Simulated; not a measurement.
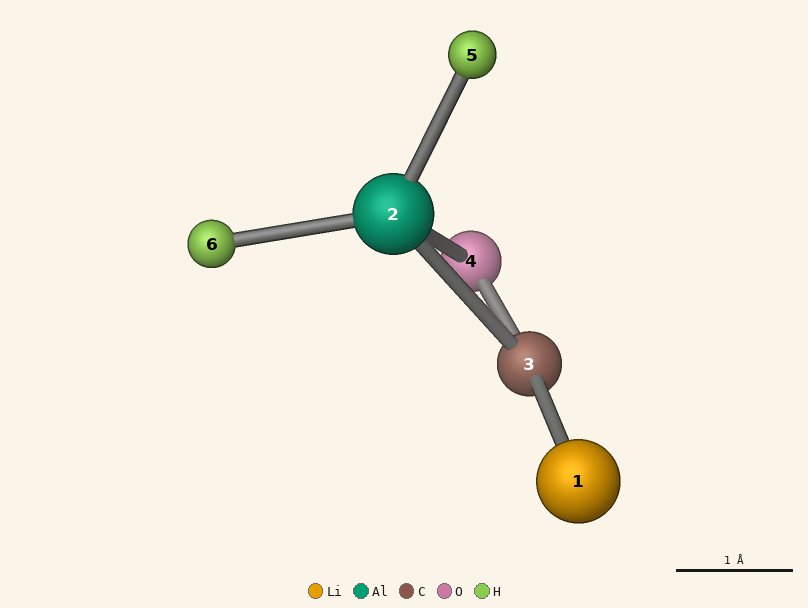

The computed structure is the end point of a PBE0-D4/def2-TZVP optimisation. No frequency run is at hand to confirm it as a minimum.

Estimate the angles C3–Al2–O4, C3–Al2–H5, O4–Al2–H5, H5–Al2–H6, Li1–C3–Al2, Li1–C3–O4, Al2–C3–O4, Al2–O4–C3.

```
     angle  degrees
 C3–Al2–O4     34.6
 C3–Al2–H5    116.0
 O4–Al2–H5    105.9
 H5–Al2–H6    124.8
Li1–C3–Al2     90.3
 Li1–C3–O4    158.3
 Al2–C3–O4     68.0
 Al2–O4–C3     77.4
```

The PBE0-D4/def2-TZVP run behind this (6 atoms in its input) needed 24 s (wall time) on 2 threads of Arm Neoverse V1. The host was shared, and the program was a development build.
